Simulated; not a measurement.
# AlBH₆OSi with the probe H: a probe moved round a molecule, part 2 of 2

How does the energy of AlBH₆OSi (SMILES B[SiH2][AlH][OH]) with the probe H change over two coordinates at once? A grid of runs gives the map.

UHF-MP2, frozen core/def2-SVP.

### 7 The run at (−3.90 Å, 3.25 Å)

Input file input.yaml:

```yaml
crystal:
  periodic: [false, false, false]
  atoms:
    - { symbol: B, position_ang: [-0.621585, -1.134268, -0.000403] }
    - { symbol: Si, position_ang: [-1.377139, 0.789215, 0.000269] }
    - { symbol: Al, position_ang: [1.019804, 1.077129, -0.000316] }
    - { symbol: O, position_ang: [0.97892, -0.732076, 0.00045] }
    - { symbol: H, position_ang: [-0.832136, -1.745281, 1.028583] }
    - { symbol: H, position_ang: [-0.831336, -1.743774, -1.030464] }
    - { symbol: H, position_ang: [-2.05171, 1.334801, 1.207179] }
    - { symbol: H, position_ang: [-2.052774, 1.335268, -1.205828] }
    - { symbol: H, position_ang: [2.47348, 1.693319, -0.001257] }
    - { symbol: H, position_ang: [1.60055, -1.470955, 0.000219] }
    - { symbol: H, position_ang: [-3.9, 3.25, 0.0] }
magnetization:
  spin_polarized: true
  initial_magnetization: 1
basis:
  gaussian: { orbitals: def2-SVP }
hamiltonian:
  xc: hf
output:
  forces: true
correlation:
  method: mp2
scf:
  omitted_lower_state_checks: [cluster_reference]
```

The run is started by

```sh
dft run input.yaml --threads 1 --pin off --max-ram 2560MiB --backend cpu --events-out ev --progress --plain --runs-dir out
```

Standard output:

```text
Warning: RAYON_NUM_THREADS=1 ignored (pool sized by the plan → 1); use --threads N
Engine: dft, aarch64-unknown-linux-gnu
Functional definition: HF
  exchange = exact_x
  correlation = 0
these checks for a lower state are left out or cut short: cluster_reference
961 factors; integrals over basis functions are off by at most 1.1e-3 eV
mean field evaluation 1: about -17253.0185 eV, gradient 2.2e1 eV
mean field evaluation 2: about -17253.0635 eV, gradient 2.2e1 eV
mean field evaluation 4: about -17256.0622 eV, gradient 2.8e0 eV
mean field evaluation 8: about -17256.1383 eV, gradient 1.7e-1 eV
mean field -17256.13885155 eV, -634.1514061636 hartree, gradient 1.7e-6 eV, S^2 0.750043; 0 other end points of the search recorded, 0 dependent functions left out
12 core orbitals not correlated: weight in the atoms' cores, before any rotation towards them, 1.000 or more for the frozen orbitals, at most 0.000 for the correlated occupied ones
reference -17256.13885155 eV, -634.1514061636 hartree; 12, 11 occupied and 75, 76 virtual orbitals, 961 factors
second order -12.24196980 eV of doubles, -0.00000000 eV of singles
the calculation of the forces begins
mean field evaluation 16: about -17256.1389 eV, gradient 1.7e-6 eV
Total energy: -17268.38082136 eV, -634.6012902559 hartree
Atom 0 at    -0.621585    -1.134268    -0.000403 Å, force     0.001304     0.001113     0.000042 eV/Å
Atom 1 at    -1.377139     0.789215     0.000269 Å, force     0.007763    -0.012964    -0.000054 eV/Å
Atom 2 at     1.019804     1.077129    -0.000316 Å, force     0.000982    -0.000585    -0.000078 eV/Å
Atom 3 at     0.978920    -0.732076     0.000450 Å, force     0.001060    -0.001112    -0.000166 eV/Å
Atom 4 at    -0.832136    -1.745281     1.028583 Å, force    -0.000092     0.000296     0.000116 eV/Å
Atom 5 at    -0.831336    -1.743774    -1.030464 Å, force    -0.000232     0.000195    -0.000046 eV/Å
Atom 6 at    -2.051710     1.334801     1.207179 Å, force     0.010445    -0.010517    -0.003437 eV/Å
Atom 7 at    -2.052774     1.335268    -1.205828 Å, force     0.010695    -0.010523     0.003466 eV/Å
Atom 8 at     2.473480     1.693319    -0.001257 Å, force    -0.000796     0.000096     0.000101 eV/Å
Atom 9 at     1.600550    -1.470955     0.000219 Å, force     0.000699     0.000368     0.000026 eV/Å
Atom 10 at    -3.900000     3.250000     0.000000 Å, force    -0.031827     0.033633     0.000030 eV/Å
Dipole moment:     0.747330     0.152383     0.000081 e Å
Checks for a lower state left out: cluster_reference
```

Run time: 11 s. Hardware: 1 thread of Arm Neoverse N1, shared host; peak memory 0.27 GiB.

On the map this point reads 1.2 kJ/mol.

### 8 Energy over the grid

220 points were computed, and 35 have no value (skipped by design, atoms too close, or no result). Energies in kJ/mol, from molecule and probe far apart, each relaxed in its own basis (no counterpoise correction); the table lists every other line.

```
y of the probe's H atom (Å) ↓, x of the probe's H atom (Å) →  −5.20  −3.90  −2.60  −1.30  0.00  1.30  2.60  3.90  5.20
                                                        4.55      0      0      0      0     0     1     1     0     0
                                                        3.90      0      0      1      3     3     6     7     1     0
                                                        3.25      0      1     11     15     5    22    28     6     0
                                                        2.60      0      5     46     40   −27    70    75    15     0
                                                        1.95      0     12    136    280    89     –     –    23     1
                                                        1.30      0     17    250      –     –     –     –    25     1
                                                        0.65      0     13    216      –     –     –    98    17     1
                                                        0.00      0      6     20      –   362     –    95     8     0
                                                       −0.65      0      2      0      –     –     –   107     3     0
                                                       −1.30      0      0     24      –     –     –   108     2     0
                                                       −1.95      0      0     20    235   296   540    54     1     0
                                                       −2.60      0      0     10    116    75    63    12     0     0
                                                       −3.25      0      0      3     30    22     8     1     0     0
                                                       −3.90      0      0      1      6     4     0     0     0     0
                                                       −4.55      0      0      0      1     0     0     0     0     0
```

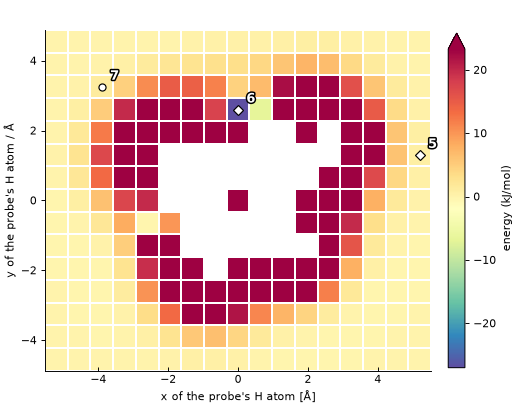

The map; numbers mark the steps of this session that print a point's run. The picture shows one coloured cell a grid point, one colour for all values above the top of the scale, blanks where no value was computed.

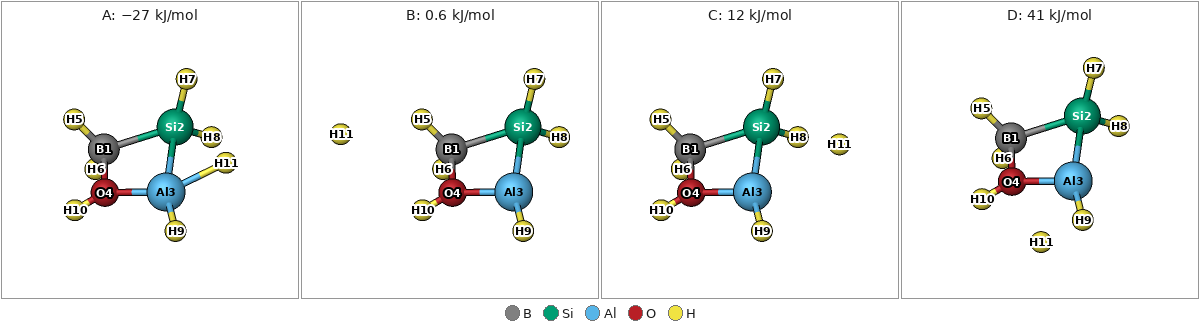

Structures on the grid, at one scale: A at (0.00 Å, 2.60 Å); B at (−1.30 Å, −4.55 Å); C at (−0.65 Å, 3.25 Å); D at (3.25 Å, 0.65 Å).

On the same grid, ⟨S²⟩ (ħ²):

```csv
"y of the probe's H atom (Å) ↓, x of the probe's H atom (Å) →",−5.20,−3.90,−2.60,−1.30,0.00,1.30,2.60,3.90,5.20
4.55,0.750,0.750,0.750,0.750,0.750,0.750,0.750,0.750,0.750
3.90,0.750,0.750,0.750,0.751,0.754,0.751,0.751,0.750,0.750
3.25,0.750,0.750,0.751,0.757,0.785,0.759,0.756,0.751,0.750
2.60,0.750,0.750,0.756,0.780,0.778,0.773,0.766,0.754,0.750
1.95,0.750,0.751,0.762,0.787,0.765,–,–,0.762,0.750
1.30,0.750,0.752,0.773,–,–,–,–,0.762,0.750
0.65,0.750,0.753,0.799,–,–,–,0.764,0.755,0.750
0.00,0.750,0.752,0.800,–,0.786,–,0.758,0.751,0.750
−0.65,0.750,0.751,0.809,–,–,–,0.754,0.750,0.750
−1.30,0.750,0.750,0.767,–,–,–,0.757,0.750,0.750
−1.95,0.750,0.750,0.751,0.757,0.775,0.759,0.755,0.750,0.750
−2.60,0.750,0.750,0.751,0.758,0.764,0.754,0.751,0.750,0.750
−3.25,0.750,0.750,0.750,0.752,0.753,0.750,0.750,0.750,0.750
−3.90,0.750,0.750,0.750,0.750,0.750,0.750,0.750,0.750,0.750
−4.55,0.750,0.750,0.750,0.750,0.750,0.750,0.750,0.750,0.750
```

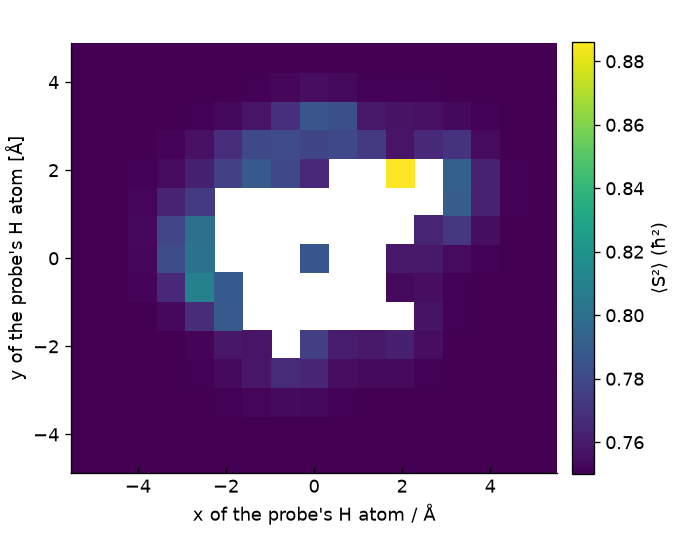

The ⟨S²⟩ over the grid. Drawn: one coloured cell a grid point, blanks where no value was computed.

### 9 Outcome

The summary covers parts 1 to 2.

```
                                            quantity                                                                                value
                                        lowest point                                (0.00 Å, 2.60 Å) [nearest 1 Al at 1.83 Å], −27 kJ/mol
highest computed point (blank points may lie higher)                                       (1.30 Å, −1.95 Å), 567 kJ/mol above the lowest
                                           ⟨S²⟩ (ħ²)  0.750 at (−5.20 Å, −4.55 Å) to 0.886 at (1.95 Å, 1.95 Å); 0.778 at the lowest point
                             time for the whole task                                                      47 min on 1 thread, shared host
```

The lowest computed point is at (0.00 Å, 2.60 Å) [nearest 1 Al at 1.83 Å], −27 kJ/mol from molecule and probe far apart, each relaxed in its own basis (no counterpoise correction). The grid is coarse, so the lowest point of the scanned range may lie between grid points; coordinates that were held can hide deeper minima. The highest computed point, (1.30 Å, −1.95 Å) [nearest 1 H at 0.57 Å], lies 567 kJ/mol above the lowest. Between some neighbouring points the energy changes steeply, from close contacts of the rigid frames or a change of state; the map doesn't tell which. No counterpoise correction was made, so wells between separate parts tend to come out somewhat too deep.
